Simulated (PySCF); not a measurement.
```yaml
atoms:
  - { symbol: Cl, position_ang: [2.5812, 1.7521, -1.4478] }
  - { symbol: B, position_ang: [2.1962, 0.3202, -0.5331] }
  - { symbol: Cl, position_ang: [3.4862, -0.7983, -0.2024] }
  - { symbol: C, position_ang: [0.7833, 0.0586, -0.0539] }
  - { symbol: C, position_ang: [0.4210, -1.0662, 0.7031] }
  - { symbol: C, position_ang: [-0.8714, -1.2722, 1.1062] }
  - { symbol: O, position_ang: [-1.9185, -0.5666, 0.6808] }
  - { symbol: C, position_ang: [-1.6637, 0.3009, -0.4182] }
  - { symbol: C, position_ang: [-0.3379, 1.0417, -0.2829] }
  - { symbol: H, position_ang: [1.1812, -1.7631, 1.0164] }
  - { symbol: H, position_ang: [-1.1550, -2.0458, 1.8046] }
  - { symbol: H, position_ang: [-2.5107, 0.9886, -0.4559] }
  - { symbol: H, position_ang: [-1.6543, -0.3066, -1.3333] }
  - { symbol: H, position_ang: [-0.3832, 1.7264, 0.5711] }
  - { symbol: H, position_ang: [-0.1588, 1.6384, -1.1765] }
```

Geometry: GFN2-xTB.

The calculation used PySCF, UKS B3LYP, pcH-1 on B C Cl H O, non-relativistic, mean-field spin-orbit, GIAO.

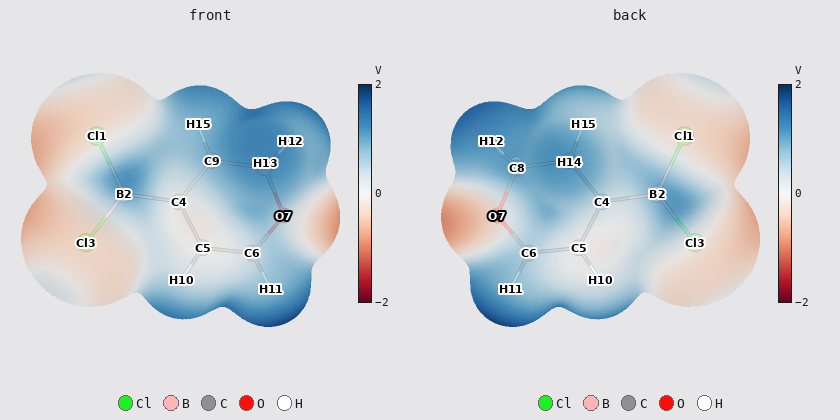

C$_{5}$H$_{6}$BCl$_{2}$O (SMILES ClB(Cl)[C]1C=COCC1) (doublet). The electrostatic potential painted on the density surface at 0.004 e/bohr³, seen from the front and from behind; the colour scale runs from red (negative) to blue (positive).

Where is the surface potential most negative and most positive?

The most negative region (about −0.9 V, or −21 kcal/mol for a unit charge) lies over O7, the most positive (about +1.8 V, or +42 kcal/mol for a unit charge) over H11. Cl1 shows a σ-hole: about +0.3 V, or +7 kcal/mol for a unit charge at the tip opposite its bond, against about −0.2 V on its flanks. Cl3 shows a σ-hole: about +0.3 V at the tip opposite its bond, against about −0.2 V on its flanks.

Run time: the PySCF run behind this (15 atoms in its input) took 2 min on one thread of Arm Neoverse V2, with a peak memory of 1.1 GiB. The host was shared with other jobs.
